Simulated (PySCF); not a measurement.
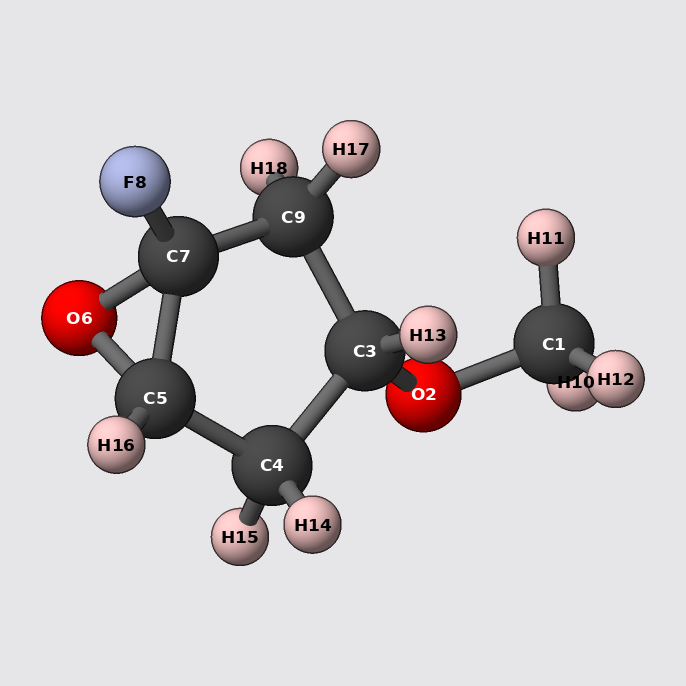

Geometry: a frame of a GFN2-xTB molecular-dynamics simulation, not a minimum. Level of theory: GIAO PBE0/pcSseg-1 NMR shielding, non-relativistic, gas phase (PySCF 2.14.0). Principal shieldings σ11 ≤ σ22 ≤ σ33, span Ω = σ33 − σ11, skew κ = 3(σiso − σ22)/Ω.

Give the shielding tensors of the F atoms.

```csv
atom,σ11,σ22,σ33,σiso,Ω,κ
F8,238.8,317.7,436.3,331.0,197.5,0.20
```

Shieldings and span in ppm.

Run time: the PBE0/pcSseg-1 NMR shielding run behind this (18 atoms in its input) took 84 s (wall time) on one thread (processor not recorded).
